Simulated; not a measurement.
# AlGaAs2 (ordered alloy on zincblende lattice): testing the settings of Wannier runs

Which of these Wannier inputs for AlGaAs2 (ordered alloy on zincblende lattice) end well? Each is run as it stands.

Computed with the unnamed code (plane waves, PAW; the settings change from run to run, as each input shows, unless a step's input says otherwise).

2 further runs of the same task are left out: 2 that didn't finish.

## (1) The system as given

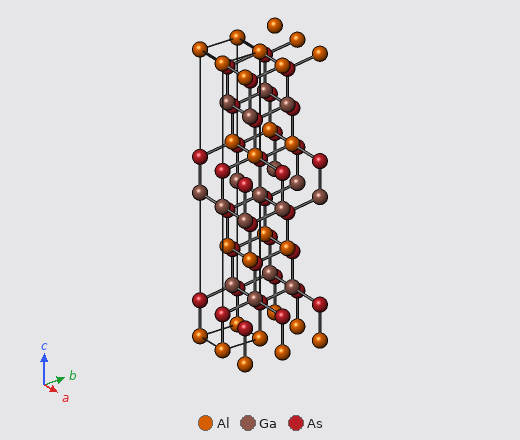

Start, viewed slightly off an axis; aluminium orange, gallium brown, arsenic red. 2×2×1 cells are drawn. Atoms on the faces are drawn again on the opposite ones. The cell drawn here is the conventional one.

As a file:

```
Al Ga As
1.0
     2.00669    1.15856    6.54570
    -2.00669    1.15856    6.54570
     0.00000   -2.31713    6.54570
Al Ga As
1 1 2
Direct
  0.00033 0.00033 0.00033
  0.49983 0.49983 0.49983
  0.37473 0.37473 0.37473
  0.87512 0.87512 0.87512
```

The cell was relaxed beforehand with r2SCAN; those runs aren't shown.

## (2) Run 1

input.yaml reads:

```yaml
crystal:
  lattice:
    - [2.0066904829, 1.1585632905, 6.5457005996]
    - [-2.0066904829, 1.1585632905, 6.5457005996]
    - [0.0, -2.317126581, 6.5457005996]
  atoms:
    - { symbol: Al, position: [1.0003262827, 0.0003262827, 0.0003262827] }
    - { symbol: Ga, position: [0.4998281803, 0.4998281803, 0.4998281803] }
    - { symbol: As, position: [0.3747295485, 0.3747295485, 0.3747295485] }
    - { symbol: As, position: [0.8751159884, 0.8751159884, 0.8751159884] }
kpoints:
  mp_grid: { grid: [6, 6, 6] }
  band_path:
    path:
      - [0.0, 0.0, 0.0]
      - [-0.5, -0.5, -0.5]
      - [-0.5, -0.1875517395, -0.8124482605]
      - [-0.1875517395, 0.1875517395, -0.5]
      - [0.0, 0.0, -0.5]
      - [0.0, 0.3437758698, -0.3437758698]
      - [-0.3437758698, 0.0, -0.6562241302]
      - [-0.5, 0.0, -0.5]
    npoints: 1
hamiltonian:
  xc: hse06
scf:
  occupations: { method: fixed }
  n_extra_bands: 6
output:
  forces: false
  stress: false
  eigenvalues: true
  wannier:
    kmesh: [6, 6, 6]
    projections: [{ species: As, l: s, shell: 4 }, { species: As, l: p, shell: 4 }]
    minimise: true
    write_hr: true
    conv_tol: 1.0e-08
    max_iter: 3000
```

On the command line:

```
> dft run input.yaml --threads 4 --pin off --max-ram 3686MiB --backend cpu --events-out ev --progress --plain --runs-dir out
```

Log:

```text
Warning: RAYON_NUM_THREADS=4 ignored (pool sized by the plan → 4); use --threads N
basis.fft_grid_basis auto: the FFT boxes are laid along the combinations [[1, 0, -1], [0, 1, -1], [0, 0, 1]] of the cell's own vectors, 4.013, 4.013 and 6.944 Å long. The dense box has 27×27×48 points. Along the cell's own vectors, as sized, it would have 48×48×48, 3.16 times as many. Of the 6 symmetry operations that the crystal satisfies within crystal.symmetry.tolerance (time reversal apart; of a slab, those that keep its plane) the dense box along the cell's own vectors carries 6, and the one as laid loses 4 of those. basis.fft_grid_basis: typed keeps the cell's own vectors: state it where this run's energies or levels are differenced outside the engine with another run's, or held beside a run that keeps those vectors.
scf.n_extra_bands = 6 over 23 filled bands (N_el = 46.0): the run solves 29 bands
Engine: dft, aarch64-unknown-linux-gnu
Pseudopotentials: kind: paw
Pseudopotential: Al, paw, valence charge 3, recommended cutoff 420 eV (normal), Al.paw
Pseudopotential: Ga, paw, valence charge 13, recommended cutoff 420 eV (normal), Ga.paw
Pseudopotential: As, paw, valence charge 15, recommended cutoff 420 eV (normal), As.paw
Functional definition: HSE06
  parameter a = 0.25
  parameter omega = 0.11/bohr
  exchange = pbe_x - a*pbe_x_sr(omega) + a*exact_x_sr(omega)
  correlation = pbe_c
davidson cushion auto → on  (no smearing: the cushion is to keep the highest requested band from converging to the state above it; pin scf.eigensolver.cushion to override)
Crystal: 4 atoms, lattice volume = 91.308 Å³
Basis set: ecut = 420 eV, 1779 PW (Γ), FFT grids on a1−a3, a2−a3, a3
Bands: 29, of which v1, the nominal top of the filled ones, is band 23 counted from 1 (22 counted from 0)
Symmetry: 6 space group operations
Space group: R3m (ITA 160), of the structure as read, at distance tolerance 4.5e-5 Å
k-points: 32 of 216 (time reversal used)
Non-local potential: Al, projectors of the file, l = 0: 2, l = 1: 2, l = 2: 1
Non-local potential: Ga, projectors of the file, l = 0: 2, l = 1: 2, l = 2: 3, l = 3: 1
Non-local potential: As, projectors of the file, l = 0: 2, l = 1: 2, l = 2: 3, l = 3: 1
PAW form: soft (Blöchl's): semilocal exchange-correlation on the pseudo side does not see the compensation charge
PAW frozen core: Al, regenerated for the run's functional, and the local potential with it (the file was generated under x = pbe(κ = 0.804, μ = 0.2195149727645171), c = pbe(β = 0.06672455060314922))
PAW frozen core: Ga, regenerated for the run's functional, and the local potential with it (the file was generated under x = pbe(κ = 0.804, μ = 0.2195149727645171), c = pbe(β = 0.06672455060314922))
PAW frozen core: As, regenerated for the run's functional, and the local potential with it (the file was generated under x = pbe(κ = 0.804, μ = 0.2195149727645171), c = pbe(β = 0.06672455060314922))
PAW one-centre angular grid: Al, 110 points (default); XC on 64 Gauss nodes
PAW one-centre angular grid: Ga, 590 points (default); XC on 64 Gauss nodes
PAW one-centre angular grid: As, 590 points (default); XC on 64 Gauss nodes
Initial density: superposition of atomic densities (neutral atoms: chi_scale 0, normalization atom), corrected by the library's trained network
Initial wavefunctions: pseudopotential atomic-orbital guess
Functional: x = pbe(κ = 0.804, μ = 0.2195149727645171), c = pbe(β = 0.06672455060314922), warm-up for x = pbe(κ = 0.804, μ = 0.2195149727645171) + 0.25 (exact − pbe) at short range (hse, ω = 0.20786987370883472 Å⁻¹), c = pbe(β = 0.06672455060314922); HSE06 as pw.x's `hse` composes it (authors' and Libxc's form: `xc: wpbeh`)
SCF iter   1: F=—  HF=-14034.425123 eV  |F-HF|=—  |Δ(HF+E_count)|=         —  Δρ=1.56e-3  dr2=5.01e-3  ethr=1.77e-3  ⟨swp⟩=7.7  Hψ=3977  notcnv=0
preconditioner: auto → none  [insulator: Δε(μ)=0.862 eV  Ē_g=12.957 eV  n_scr=28 (ndim 8)  ℏωp=19.8 eV  f_vac=0.039]
SCF iter   2: F=—  HF=-14034.424305 eV  |F-HF|=—  |Δ(HF+E_count)|=   8.18e-4  Δρ=5.88e-4  dr2=6.02e-4  ethr=1.09e-5  ⟨swp⟩=5.0  Hψ=3059  notcnv=0  defer=3
SCF iter   3: F=—  HF=-14034.424238 eV  |F-HF|=—  |Δ(HF+E_count)|=   6.73e-5  Δρ=2.98e-4  dr2=1.57e-4  ethr=1.31e-6  ⟨swp⟩=3.6  Hψ=2578  notcnv=0
SCF iter   4: F=-14034.424232 eV  HF=-14034.424256 eV  |F-HF|=2.37e-5  |Δ(HF+E_count)|=   1.83e-5  Δρ=1.52e-4  dr2=5.09e-5  ethr=3.41e-7  ⟨swp⟩=3.8  Hψ=2400  notcnv=0
SCF 1 stopped early in 4 iterations: F = -14034.424232 eV  dr2 = 5.09e-5
Initial density: handed on by an earlier stage of this run
Initial wavefunctions: those handed on with the density
Functional: x = pbe(κ = 0.804, μ = 0.2195149727645171) + 0.25 (exact − pbe) at short range (hse, ω = 0.20786987370883472 Å⁻¹), c = pbe(β = 0.06672455060314922); HSE06 as pw.x's `hse` composes it (authors' and Libxc's form: `xc: wpbeh`)
Exchange kernel: α = 0.2500, screened, ω = 0.2079 Å⁻¹, Wigner–Seitz truncation, v(0) = 1046.7870 eV·Å³, q-mesh 6×6×6, nearest image of the exchange supercell L = 24.08 Å, pair-density grid 24×24×45, without the augmentation charges, whose exchange is taken in its separable form by FFT convolution over the k-point mesh (the finest that the files' search goes to), smooth part of the exact exchange by density-matrix convolution
Frozen-core exchange: fock
SCF iter   1: F=—  HF=-14037.927710 eV  |F-HF|=—  |Δ(HF+E_count)|=         —  Δρ=9.58e-3  dr2=3.44e-2  ethr=1.11e-6  ⟨swp⟩=7.7  Hψ=5128  notcnv=0
preconditioner: auto → none  [insulator: Δε(μ)=1.632 eV  Ē_g=15.181 eV  n_scr=28 (ndim 8)  ℏωp=19.8 eV  f_vac=0.034]
SCF iter   2: F=—  HF=-14037.900440 eV  |F-HF|=—  |Δ(HF+E_count)|=   2.73e-2  Δρ=2.48e-3  dr2=3.81e-3  ethr=1.11e-6  ⟨swp⟩=4.4  Hψ=3916  notcnv=0
SCF iter   3: F=—  HF=-14037.913692 eV  |F-HF|=—  |Δ(HF+E_count)|=   1.33e-2  Δρ=2.41e-3  dr2=1.87e-3  ethr=1.11e-6  ⟨swp⟩=4.0  Hψ=3794  notcnv=0
SCF iter   4: F=—  HF=-14037.913412 eV  |F-HF|=—  |Δ(HF+E_count)|=   2.80e-4  Δρ=8.71e-4  dr2=3.11e-4  ethr=1.11e-6  ⟨swp⟩=3.0  Hψ=2676  notcnv=0
SCF iter   5: F=—  HF=-14037.913471 eV  |F-HF|=—  |Δ(HF+E_count)|=   5.88e-5  Δρ=1.86e-4  dr2=2.83e-4  ethr=5.10e-7  ⟨swp⟩=3.3  Hψ=2346  notcnv=0
iter 6 solved again at ethr=1.29e-9 eV; its pass at ethr=4.49e-7 eV (dr2=5.96e-7 eV) is discarded
SCF iter   6: F=—  HF=-14037.913415 eV  |F-HF|=—  |Δ(HF+E_count)|=   5.57e-5  Δρ=2.13e-5  dr2=2.45e-5  ethr=1.29e-9  ⟨swp⟩=4.2  Hψ=5885  notcnv=0
SCF iter   7: F=—  HF=-14037.913703 eV  |F-HF|=—  |Δ(HF+E_count)|=   2.88e-4  Δρ=1.62e-4  dr2=1.52e-5  ethr=1.29e-9  ⟨swp⟩=5.7  Hψ=4153  notcnv=0  defer=3
SCF iter   8: F=-14037.913694 eV  HF=-14037.913695 eV  |F-HF|=1.42e-7  |Δ(HF+E_count)|=   8.69e-6  Δρ=1.53e-5  dr2=4.44e-7  ethr=1.29e-9  ⟨swp⟩=4.0  Hψ=3546  notcnv=0
SCF 2 stopped early in 8 iterations: F = -14037.913694 eV  dr2 = 4.44e-7
hybrid outer 1: dexx = +1.586e-2 eV, tail = 1.02e-4 eV
Exchange kernel: α = 0.2500, screened, ω = 0.2079 Å⁻¹, Wigner–Seitz truncation, v(0) = 1046.7870 eV·Å³, q-mesh 6×6×6, nearest image of the exchange supercell L = 24.08 Å, pair-density grid 24×24×45, without the augmentation charges, whose exchange is taken in its separable form by FFT convolution over the k-point mesh (the finest that the files' search goes to), smooth part of the exact exchange by density-matrix convolution
Frozen-core exchange: fock
SCF iter   1: F=—  HF=-14037.914035 eV  |F-HF|=—  |Δ(HF+E_count)|=         —  Δρ=5.62e-5  dr2=2.80e-6  ethr=1.11e-6  ⟨swp⟩=3.0  Hψ=2113  notcnv=0
preconditioner: auto → none  [insulator: Δε(μ)=1.719 eV  Ē_g=15.059 eV  n_scr=28 (ndim 8)  ℏωp=19.8 eV  f_vac=0.035]
SCF iter   2: F=—  HF=-14037.914036 eV  |F-HF|=—  |Δ(HF+E_count)|=   1.36e-6  Δρ=2.71e-5  dr2=5.89e-7  ethr=5.59e-9  ⟨swp⟩=4.0  Hψ=3729  notcnv=0
iter 3 solved again at ethr=2.88e-11 eV; its pass at ethr=7.89e-10 eV (dr2=1.33e-8 eV) is discarded
SCF iter   3: F=—  HF=-14037.914036 eV  |F-HF|=—  |Δ(HF+E_count)|=   1.96e-7  Δρ=4.26e-6  dr2=1.87e-7  ethr=2.88e-11  ⟨swp⟩=3.0  Hψ=5048  notcnv=0
SCF iter   4: F=-14037.914037 eV  HF=-14037.914037 eV  |F-HF|=5.99e-8  |Δ(HF+E_count)|=   1.29e-6  Δρ=9.19e-6  dr2=8.98e-8  ethr=2.84e-11  ⟨swp⟩=5.8  Hψ=4068  notcnv=0  defer=18
SCF 3 converged in 4 iterations: F = -14037.914037 eV  dr2 = 8.98e-8
hybrid outer 2: dexx = +1.565e-6 eV, tail = 2.58e-7 eV, Δε = 2.20e-3 eV (about 1.80e-4 eV left of the loop's levels)
NSCF: frozen V_eff on 8 k-points
NSCF: frozen V_eff on 34 k-points
```

Wall time 9.6 min (4 threads of Arm Neoverse N1, shared host).

The run hit its time limit.

## (3) Run 2

input.yaml reads:

```yaml
crystal:
  lattice:
    - [2.0066904829, 1.1585632905, 6.5457005996]
    - [-2.0066904829, 1.1585632905, 6.5457005996]
    - [0.0, -2.317126581, 6.5457005996]
  atoms:
    - { symbol: Al, position: [1.0003262827, 0.0003262827, 0.0003262827] }
    - { symbol: Ga, position: [0.4998281803, 0.4998281803, 0.4998281803] }
    - { symbol: As, position: [0.3747295485, 0.3747295485, 0.3747295485] }
    - { symbol: As, position: [0.8751159884, 0.8751159884, 0.8751159884] }
kpoints:
  mp_grid: { grid: [6, 6, 6] }
  band_path:
    path:
      - [[0.0, 0.0, 0.0], [-0.5, -0.5, -0.5], [-0.5, -0.1875517395201, -0.8124482604799]]
      - [[-0.1875517395201, 0.1875517395201, -0.5], [1.905364610448e-16, 4.917847520195e-17, -0.5], [0.0, 0.0, 0.0], [2.615569407188e-16, 0.34377586976, -0.34377586976]]
      - [[-0.34377586976, 1.482940535441e-17, -0.65622413024], [-0.5, -4.300103543891e-17, -0.5], [0.0, 0.0, 0.0]]
    npoints: 10
hamiltonian:
  xc: pbe
scf:
  occupations: { method: fixed }
  n_extra_bands: 7
output:
  forces: false
  stress: false
  eigenvalues: true
  wannier:
    kmesh: [6, 6, 6]
    projections: [{ species: Al, l: f }]
    minimise: true
    write_hr: true
    conv_tol: 1.0e-08
    max_iter: 1000
    disentanglement: { window: [-2.82, 20.06], frozen_window: [0.18, 8.86] }
```

On the command line:

```
> dft run input.yaml --threads 4 --pin off --max-ram 3686MiB --backend cpu --events-out ev --progress --plain --runs-dir out
```

Log:

```text
Error: inconsistent input (output.wannier.projections): the file of Al doesn't list 4f, and it can't be added: PBE doesn't bind the shell 4f of the free atom, whose level lies at +1.02 eV. Type an atom or ion with it (hamiltonian.pseudopotentials.projection_atoms), take another file or name another shell
```

It took 0.1 s on 4 threads of Arm Neoverse N1, shared host; peak memory 0.081 GiB.

Diagnosis: Refused before any calculation. F orbitals are asked of an element that binds none here. Cure: project on valence shells.

## (4) Summary

| run | settings | ended | fault | time |
| --- | --- | --- | --- | --- |
| 1 | HSE06, 8 functions, 6×6×6 | out of time |  | 9.6 min |
| 2 | PBE, 7 functions, 6×6×6, window -2.82 to 20.06 eV, frozen 0.18 to 8.86 eV | refused | f orbitals are asked of an element that binds none here | 0.1 s |

1 out of time, 1 refused. No run passed without a fault or warning, so no result is quoted.
